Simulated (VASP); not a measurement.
# Gap, carriers and strain in BeH2, part 7 of 8

The runs below take BeH2 at its given cell and follow the band edges through several levels. The cell is generated by rule, not measured, and may not be a known phase.

VASP 6.6.1, plane waves and PAW; the level of theory is named at each step.

So far. Step 13 (Bands of the strained cell, strain along x 0.5 %): The path shows an indirect gap of 4.05 eV (valence top between Γ and X, conduction bottom between Z and T). The least direct gap is 4.28 eV. Step 15 (Bands of the strained cell): The path shows an indirect gap of 4.08 eV (valence top between Γ and X, conduction bottom between Z and T). The least direct gap is 4.31 eV.

## 17. Bands of the strained cell

Level of this step: PBEsol; plane waves and PAW (Be, H); invented cell (VASP).

Contents of INCAR:

```
SYSTEM = BeH2
PREC = Accurate
ENCUT = 400
EDIFF = 1E-06
NELM = 100
ISMEAR = 0
SIGMA = 0.02
LREAL = .FALSE.
ALGO = Normal
GGA = PS
NBANDS = 15
LORBIT = 11
LWAVE = .FALSE.
LCHARG = .FALSE.
KPAR = 4
ISIF = 2
```

Contents of POSCAR:

```
BeH2
1.0
    2.6162989530      0.0000000000      0.0000000000
   -1.3081494760      2.2771102638      0.0000000000
    0.0000000000      0.0000000000      5.0362000000
Be H
1 2
Direct
    0.0000000000      0.0000000000      0.0000000000
    0.3337176322      0.6674352654      0.1592197901
    0.6662823678      0.3325647346      0.8407802099
```

Contents of KPOINTS:

```
Automatic mesh
0
Gamma
12 12 6
0 0 0
```

Contents of KPOINTS_OPT:

```
Line mode
16
Line-mode
Reciprocal
  0.00000000   0.00000000   0.00000000 GAMMA
 -0.66501242   0.33250621   0.00000000 X

 -0.66501242   0.33250621   0.00000000 X
 -0.50000000   0.00000000   0.00000000 S

 -0.50000000   0.00000000   0.00000000 S
 -0.50000000   0.00000000   0.50000000 R

 -0.50000000   0.00000000   0.50000000 R
 -0.66501242   0.33250621   0.50000000 A

 -0.66501242   0.33250621   0.50000000 A
  0.00000000   0.00000000   0.50000000 Z

  0.00000000   0.00000000   0.50000000 Z
  0.00000000   0.00000000   0.00000000 GAMMA

  0.00000000   0.00000000   0.00000000 GAMMA
  0.00000000  -0.50000000   0.00000000 Y

  0.00000000  -0.50000000   0.00000000 Y
 -0.33498758  -0.33250621   0.00000000 X1

 -0.33498758  -0.33250621   0.00000000 X1
 -0.33498758  -0.33250621   0.50000000 A1

 -0.33498758  -0.33250621   0.50000000 A1
  0.00000000  -0.50000000   0.50000000 T

  0.00000000  -0.50000000   0.50000000 T
  0.00000000  -0.50000000   0.00000000 Y

  0.00000000   0.00000000   0.50000000 Z
  0.00000000  -0.50000000   0.50000000 T
```

PAW data sets: Be and H (PBE family, release 64).

Command:

```bash
$ mpirun -np 4 vasp_std
```

The program printed:

```text
[... set-up lines as in an earlier step ...]
 entering main loop
       N       E                     dE             d eps       ncg     rms          rms(c)
DAV:   1    -0.329647248248E+01   -0.32965E+01   -0.13448E+03  7276   0.165E+02
DAV:   2    -0.103292855801E+02   -0.70328E+01   -0.68951E+01  9844   0.423E+01
DAV:   3    -0.104736887131E+02   -0.14440E+00   -0.14434E+00  8891   0.447E+00
DAV:   4    -0.104738499340E+02   -0.16122E-03   -0.16122E-03  8891   0.169E-01
[...]
DAV:  11    -0.100970897253E+02   -0.35423E-05   -0.51836E-06  9584   0.725E-03    0.438E-03
DAV:  12    -0.100970911437E+02   -0.14184E-05   -0.17408E-06  8394   0.429E-03    0.418E-04
DAV:  13    -0.100970911260E+02    0.17733E-07   -0.21210E-08  7004   0.642E-04
   1 F= -.10097091E+02 E0= -.10097091E+02  d E =-.200007E-35
 Start KPOINTS_OPT (optional k-point list driver)
k-point batch [1-192\192]
       N       E                     dE             ncg
DAV:   1    -0.214742366862E+04   -0.28127E+05     5792
DAV:   2    -0.342727941616E+04   -0.12799E+04     7633
DAV:   3    -0.345393996204E+04   -0.26661E+02     7090
DAV:   4    -0.345396652458E+04   -0.26563E-01     7265
DAV:   5    -0.345396655430E+04   -0.29724E-04     7196
DAV:   6    -0.345396655436E+04   -0.54252E-07     6031
```

It took 21 s on 4 MPI ranks of AMD EPYC 7R43, shared host; peak memory 0.77 GiB.

Parts of OUTCAR (step 17):

```text
  Total       -3.0052790     -3.0386695     -0.1431872     -0.0000000      0.0006569      0.0000000
  in kB     -160.4800250   -162.2630576     -7.6461058     -0.0000000      0.0350796      0.0000000
  external PRESSURE =    -110.1297295 kB  Pullay stress =       0.0000000 kB

 POSITION                                       TOTAL-FORCE (eV/Angst)
 -----------------------------------------------------------------------------------
      0.00000      0.00000      0.00000        -0.000000      0.000000      0.000000
     -0.00000      1.51982      0.80186         0.000000      0.000449     -0.000485
      1.30815      0.75729      4.23434        -0.000000     -0.000449      0.000485
 -----------------------------------------------------------------------------------
    total drift:                               -0.000000     -0.000000     -0.000000

  FREE ENERGIE OF THE ION-ELECTRON SYSTEM (eV)
  ---------------------------------------------------
  free  energy   TOTEN  =       -10.0970911260 eV

  energy  without entropy=      -10.0970911260  energy(sigma->0) =      -10.09709113

[... 2 parts as in an earlier step ...]

[... 1 further part left out ...]
[key lines of the parts left out:]
E-fermi :  -1.9826
```

Electronic bands along the path, in eV, zero at the valence-band top; v1 is the highest filled band, c1 the lowest empty one:

```csv
point,v2,v1,c1,c2,c3,c4
Γ,-7.86,-2.56,5.22,13.74,13.82,15.48
X,-1.81,-1.77,4.93,7.32,8.34,8.36
S,-3.80,-0.58,5.44,5.62,9.74,11.45
R,-3.76,-0.54,4.88,5.23,9.76,13.80
A,-1.78,-1.74,5.15,6.84,7.71,7.73
Z,-7.75,-3.10,8.33,10.33,13.75,13.83
Γ,-7.86,-2.56,5.22,13.74,13.82,15.48
Y,-3.83,-0.64,5.37,5.62,9.86,11.41
X1,-1.81,-1.77,4.93,7.32,8.34,8.36
A1,-1.78,-1.74,5.15,6.84,7.71,7.73
T,-3.78,-0.61,4.82,5.21,9.88,13.86
Y,-3.83,-0.64,5.37,5.62,9.86,11.41
jump to Z,-7.75,-3.10,8.33,10.33,13.75,13.83
T,-3.78,-0.61,4.82,5.21,9.88,13.86
```

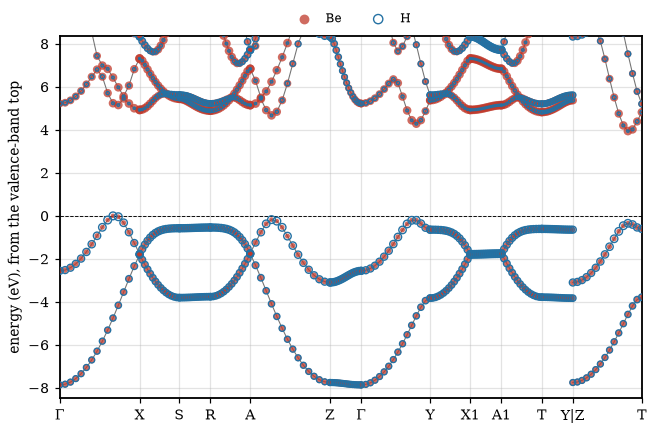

Electronic bands along the path; dots are coloured as in the legend, and their area grows with the weight.

On this path the gap is indirect, 3.94 eV, with the valence top between Γ and X and the conduction bottom between Z and T. The least direct gap is 4.29 eV.

## 18. Strained cell, atoms relaxed

Changes to INCAR since step 17:

```diff
@@ -10,3 +10,3 @@
 GGA = PS
-NBANDS = 15
+NBANDS = 8
 LORBIT = 11
@@ -15,2 +15,5 @@
 KPAR = 4
+IBRION = 2
+NSW = 30
 ISIF = 2
+EDIFFG = -0.003
```

Contents of POSCAR:

```
BeH2
1.0
    2.6162989530      0.0000000000      0.0000000000
   -1.3081494760      2.2657813570      0.0000000000
    0.0000000000      0.0000000000      5.0110190000
Be H
1 2
Direct
    0.0000000000      0.0000000000      0.0000000000
    0.3333333330      0.6666666670      0.1596339806
    0.6666666670      0.3333333330      0.8403660194
```

KPOINTS is that of step 17.

Command:

```bash
$ mpirun -np 4 vasp_std
```

The program printed:

```text
[... set-up lines as in an earlier step ...]
 entering main loop
       N       E                     dE             d eps       ncg     rms          rms(c)
DAV:   1    -0.578438151536E+01   -0.57844E+01   -0.15201E+03  1624   0.308E+02
DAV:   2    -0.104273694566E+02   -0.46430E+01   -0.45785E+01  2376   0.408E+01
DAV:   3    -0.104916626964E+02   -0.64293E-01   -0.64293E-01  1752   0.501E+00
DAV:   4    -0.104917413052E+02   -0.78609E-04   -0.78609E-04  2616   0.171E-01
[...]
DAV:  11    -0.101116551616E+02   -0.37924E-05   -0.78246E-06  1864   0.143E-02    0.453E-03
DAV:  12    -0.101116564844E+02   -0.13228E-05   -0.24595E-06  1976   0.820E-03    0.295E-04
DAV:  13    -0.101116564687E+02    0.15700E-07   -0.35779E-08  1472   0.130E-03
   1 F= -.10111656E+02 E0= -.10111656E+02  d E =-.101117E+02
[...]
N       E                     dE             d eps       ncg     rms          rms(c)
DAV:   1    -0.101116841165E+02   -0.27632E-04   -0.51164E-04  1608   0.150E-01    0.418E-03
DAV:   2    -0.101116839353E+02    0.18117E-06   -0.41903E-06  1784   0.144E-02
   2 F= -.10111684E+02 E0= -.10111684E+02  d E =-.274666E-04
[...]
trial-energy change:   -0.000027  1 .order   -0.000028   -0.000031   -0.000024
 step:   4.0000(harm=  4.6183)  dis= 0.00346  next Energy=   -10.111728 (dE=-0.717E-04)
[...]
N       E                     dE             d eps       ncg     rms          rms(c)
DAV:   1    -0.101117238552E+02   -0.39739E-04   -0.45151E-03  1608   0.449E-01    0.126E-02
DAV:   2    -0.101117224758E+02    0.13793E-05   -0.35969E-05  1792   0.421E-02    0.731E-03
DAV:   3    -0.101117208321E+02    0.16438E-05   -0.84293E-06  1912   0.997E-03    0.707E-04
DAV:   4    -0.101117208419E+02   -0.97790E-08   -0.92731E-08   992   0.218E-03
   3 F= -.10111721E+02 E0= -.10111721E+02  d E =-.643731E-04
[...]
reached required accuracy - stopping structural energy minimisation
```

It took 6.2 s on 4 MPI ranks; peak memory 0.47 GiB; 23 s of CPU time.

From OUTCAR (step 18):

```text
  Total       -2.9731646     -2.9731646     -0.1428180     -0.0000000     -0.0000000     -0.0000000
  in kB     -160.3607628   -160.3607627     -7.7030378     -0.0000000     -0.0000000     -0.0000000
  external PRESSURE =    -109.4748544 kB  Pullay stress =       0.0000000 kB

 POSITION                                       TOTAL-FORCE (eV/Angst)
 -----------------------------------------------------------------------------------
      0.00000      0.00000      0.00000         0.000000      0.000000      0.000000
     -0.00000      1.51052      0.80339         0.000000     -0.000000      0.000732
      1.30815      0.75526      4.20763        -0.000000      0.000000     -0.000732
 -----------------------------------------------------------------------------------
    total drift:                                0.000000      0.000000      0.000000

  FREE ENERGIE OF THE ION-ELECTRON SYSTEM (eV)
  ---------------------------------------------------
  free  energy   TOTEN  =       -10.1117208419 eV

  energy  without entropy=      -10.1117208419  energy(sigma->0) =      -10.11172084

[... 2 parts as in an earlier step ...]

[... 2 further parts left out ...]
[key lines of the parts left out:]
E-fermi :  -1.9978
```

## 19. Bands of the strained cell

Changes to INCAR since step 18:

```diff
@@ -10,3 +10,3 @@
 GGA = PS
-NBANDS = 8
+NBANDS = 15
 LORBIT = 11
@@ -15,5 +15,2 @@
 KPAR = 4
-IBRION = 2
-NSW = 30
 ISIF = 2
-EDIFFG = -0.003
```

Contents of POSCAR:

```
BeH2
1.0
    2.6162989530      0.0000000000      0.0000000000
   -1.3081494760      2.2657813570      0.0000000000
    0.0000000000      0.0000000000      5.0110190000
Be H
1 2
Direct
    0.0000000000      0.0000000000      0.0000000000
    0.3333333330      0.6666666670      0.1603249862
    0.6666666670      0.3333333330      0.8396750138
```

KPOINTS is that of step 18.

Contents of KPOINTS_OPT:

```
Line mode
16
Line-mode
Reciprocal
  0.00000000   0.00000000   0.00000000 GAMMA
  0.50000000   0.00000000   0.00000000 M

  0.50000000   0.00000000   0.00000000 M
  0.33333333   0.33333333   0.00000000 K

  0.33333333   0.33333333   0.00000000 K
  0.00000000   0.00000000   0.00000000 GAMMA

  0.00000000   0.00000000   0.00000000 GAMMA
  0.00000000   0.00000000   0.50000000 A

  0.00000000   0.00000000   0.50000000 A
  0.50000000   0.00000000   0.50000000 L

  0.50000000   0.00000000   0.50000000 L
  0.33333333   0.33333333   0.50000000 H

  0.33333333   0.33333333   0.50000000 H
  0.00000000   0.00000000   0.50000000 A

  0.50000000   0.00000000   0.50000000 L
  0.50000000   0.00000000   0.00000000 M

  0.33333333   0.33333333   0.00000000 K
  0.33333333   0.33333333   0.50000000 H
```

Command:

```bash
$ mpirun -np 4 vasp_std
```

The program printed:

```text
[... set-up lines as in an earlier step ...]
 entering main loop
       N       E                     dE             d eps       ncg     rms          rms(c)
DAV:   1    -0.345808329681E+01   -0.34581E+01   -0.14244E+03  3016   0.170E+02
DAV:   2    -0.103477753755E+02   -0.68897E+01   -0.67547E+01  4078   0.423E+01
DAV:   3    -0.104890344633E+02   -0.14126E+00   -0.14119E+00  3679   0.440E+00
DAV:   4    -0.104891921965E+02   -0.15773E-03   -0.15773E-03  3700   0.168E-01
[...]
DAV:  11    -0.101117195319E+02   -0.34234E-05   -0.50424E-06  3966   0.715E-03    0.432E-03
DAV:  12    -0.101117208747E+02   -0.13428E-05   -0.16734E-06  3504   0.420E-03    0.399E-04
DAV:  13    -0.101117208576E+02    0.17053E-07   -0.20703E-08  2830   0.631E-04
   1 F= -.10111721E+02 E0= -.10111721E+02  d E =-.282486E-11
 Start KPOINTS_OPT (optional k-point list driver)
k-point batch [1-100\144]
       N       E                     dE             ncg
DAV:   1    -0.151482054822E+04   -0.12834E+05     3023
DAV:   2    -0.213122404729E+04   -0.61640E+03     4046
DAV:   3    -0.214343466859E+04   -0.12211E+02     3847
DAV:   4    -0.214344609776E+04   -0.11429E-01     3638
DAV:   5    -0.214344611069E+04   -0.12931E-04     3833
DAV:   6    -0.214344611072E+04   -0.25626E-07     3157
k-point batch [101-144\144]
       N       E                     dE             ncg
DAV:   1     0.463296242537E+04   -0.73603E+04     1336
DAV:   2     0.432608002156E+04   -0.30688E+03     1770
DAV:   3     0.431967542804E+04   -0.64046E+01     1621
DAV:   4     0.431966933189E+04   -0.60962E-02     1699
DAV:   5     0.431966932520E+04   -0.66880E-05     1677
DAV:   6     0.431966932519E+04   -0.11115E-07     1318
```

Elapsed: 11 s, on 4 MPI ranks; peak memory 0.54 GiB.

OUTCAR, selected parts (step 19):

```text
  Total       -2.9731109     -2.9731109     -0.1428916     -0.0000000      0.0000000     -0.0000000
  in kB     -160.3578675   -160.3578674     -7.7070090     -0.0000000      0.0000000     -0.0000000
  external PRESSURE =    -109.4742480 kB  Pullay stress =       0.0000000 kB

 POSITION                                       TOTAL-FORCE (eV/Angst)
 -----------------------------------------------------------------------------------
      0.00000      0.00000      0.00000        -0.000000      0.000000      0.000000
     -0.00000      1.51052      0.80339         0.000000      0.000000      0.000739
      1.30815      0.75526      4.20763        -0.000000     -0.000000     -0.000739
 -----------------------------------------------------------------------------------
    total drift:                                0.000000      0.000000     -0.000000

  FREE ENERGIE OF THE ION-ELECTRON SYSTEM (eV)
  ---------------------------------------------------
  free  energy   TOTEN  =       -10.1117208576 eV

  energy  without entropy=      -10.1117208576  energy(sigma->0) =      -10.11172086

[... 2 parts as in an earlier step ...]

[... 1 further part left out ...]
[key lines of the parts left out:]
E-fermi :  -2.0487
```

Electronic bands along the path, in eV, zero at the valence-band top; v1 is the highest filled band, c1 the lowest empty one:

```csv
point,v2,v1,c1,c2,c3,c4
Γ,-7.87,-2.56,5.24,13.88,13.88,15.61
M,-3.80,-0.57,5.45,5.66,9.85,11.47
K,-1.77,-1.77,4.99,7.37,8.39,8.39
Γ,-7.87,-2.56,5.24,13.88,13.88,15.61
A,-7.76,-3.12,8.39,10.41,13.89,13.89
L,-3.76,-0.54,4.88,5.24,9.87,13.91
H,-1.74,-1.74,5.22,6.87,7.74,7.74
A,-7.76,-3.12,8.39,10.41,13.89,13.89
jump to L,-3.76,-0.54,4.88,5.24,9.87,13.91
M,-3.80,-0.57,5.45,5.66,9.85,11.47
jump to K,-1.77,-1.77,4.99,7.37,8.39,8.39
H,-1.74,-1.74,5.22,6.87,7.74,7.74
```

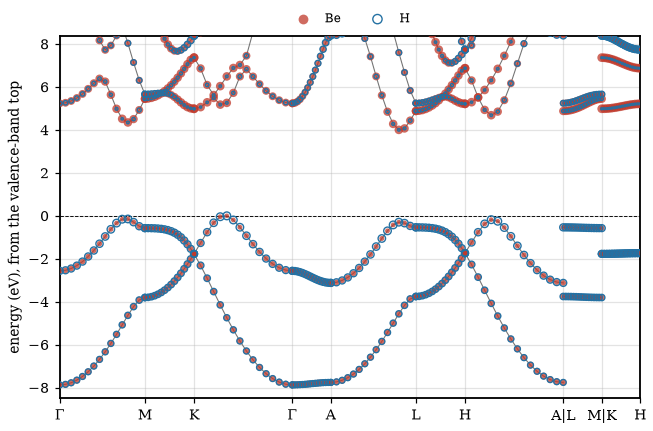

Electronic bands along the path; dots are coloured as in the legend, and their area grows with the weight.

On this path the gap is indirect, 4.00 eV, with the valence top between K and Γ and the conduction bottom between A and L. The least direct gap is 4.30 eV.

## 20. Strained cell, atoms relaxed

Changes to INCAR since step 19:

```diff
@@ -10,3 +10,3 @@
 GGA = PS
-NBANDS = 15
+NBANDS = 8
 LORBIT = 11
@@ -15,2 +15,5 @@
 KPAR = 4
+IBRION = 2
+NSW = 30
 ISIF = 2
+EDIFFG = -0.003
```

Contents of POSCAR:

```
BeH2
1.0
    2.6162989530      0.0000000000      0.0000000000
   -1.3081494760      2.2657813570      0.0000000000
    0.0000000000      0.0000000000      5.0613810000
Be H
1 2
Direct
    0.0000000000      0.0000000000      0.0000000000
    0.3333333330      0.6666666670      0.1596339806
    0.6666666670      0.3333333330      0.8403660194
```

KPOINTS is that of step 19.

Command:

```bash
$ mpirun -np 4 vasp_std
```

The program printed:

```text
[... set-up lines as in an earlier step ...]
 entering main loop
       N       E                     dE             d eps       ncg     rms          rms(c)
DAV:   1    -0.574223769326E+01   -0.57422E+01   -0.15050E+03  1624   0.310E+02
DAV:   2    -0.104156702945E+02   -0.46734E+01   -0.46734E+01  2272   0.402E+01
DAV:   3    -0.104866297114E+02   -0.70959E-01   -0.70959E-01  1776   0.537E+00
DAV:   4    -0.104867179506E+02   -0.88239E-04   -0.88239E-04  2632   0.185E-01
[...]
DAV:  11    -0.101112951046E+02   -0.41166E-05   -0.82127E-06  1880   0.147E-02    0.445E-03
DAV:  12    -0.101112964766E+02   -0.13720E-05   -0.24756E-06  1944   0.827E-03    0.299E-04
DAV:  13    -0.101112964611E+02    0.15545E-07   -0.34271E-08  1552   0.131E-03
   1 F= -.10111296E+02 E0= -.10111296E+02  d E =-.101113E+02
[...]
N       E                     dE             d eps       ncg     rms          rms(c)
DAV:   1    -0.101113399296E+02   -0.43453E-04   -0.80224E-04  1648   0.188E-01    0.524E-03
DAV:   2    -0.101113398056E+02    0.12395E-06   -0.65676E-06  1752   0.180E-02
   2 F= -.10111340E+02 E0= -.10111340E+02  d E =-.433445E-04
[...]
trial-energy change:   -0.000043  1 .order   -0.000044   -0.000049   -0.000038
 step:   4.0000(harm=  4.6039)  dis= 0.00434  next Energy=   -10.111409 (dE=-0.113E-03)
[...]
N       E                     dE             d eps       ncg     rms          rms(c)
DAV:   1    -0.101114025809E+02   -0.62651E-04   -0.70991E-03  1608   0.563E-01    0.158E-02
DAV:   2    -0.101114009928E+02    0.15881E-05   -0.56954E-05  1784   0.531E-02    0.914E-03
DAV:   3    -0.101113987622E+02    0.22306E-05   -0.13216E-05  1912   0.125E-02    0.880E-04
DAV:   4    -0.101113987703E+02   -0.81152E-08   -0.14665E-07  1152   0.273E-03
   3 F= -.10111399E+02 E0= -.10111399E+02  d E =-.102309E-03
[...]
reached required accuracy - stopping structural energy minimisation
```

Wall time 6.4 s (4 MPI ranks); peak memory 0.48 GiB; 23 s of CPU time.

OUTCAR, selected parts (step 20):

```text
  Total       -2.9739718     -2.9739718     -0.1429351     -0.0000000      0.0000000      0.0000000
  in kB     -158.8082422   -158.8082422     -7.6326473     -0.0000000      0.0000000      0.0000000
  external PRESSURE =    -108.4163773 kB  Pullay stress =       0.0000000 kB

 POSITION                                       TOTAL-FORCE (eV/Angst)
 -----------------------------------------------------------------------------------
      0.00000      0.00000      0.00000         0.000000      0.000000     -0.000000
     -0.00000      1.51052      0.80363         0.000000      0.000000     -0.000914
      1.30815      0.75526      4.25776        -0.000000     -0.000000      0.000914
 -----------------------------------------------------------------------------------
    total drift:                                0.000000      0.000000     -0.000000

  FREE ENERGIE OF THE ION-ELECTRON SYSTEM (eV)
  ---------------------------------------------------
  free  energy   TOTEN  =       -10.1113987703 eV

  energy  without entropy=      -10.1113987703  energy(sigma->0) =      -10.11139877

[... 2 parts as in an earlier step ...]

[... 2 further parts left out ...]
[key lines of the parts left out:]
E-fermi :  -2.0573
```

(Part 7 of 8 ends here.)

[Lines on the potential files, build, host, timing and source positions are cut from VASP's logs without a mark.]

[Logs are printed without paths, hosts, clocks, repeated set-up lines and the standing remarks that a program may print on its own settings, such as how far it seeks lower states.]

[Hosts, paths, dates, database ids (printed as entryN), source tags and the programs' standing remarks are cut or masked in the printed files.]

[In band tables of VASP the shares of atoms and orbitals are scaled to a sum of 1 inside the atoms' spheres.]
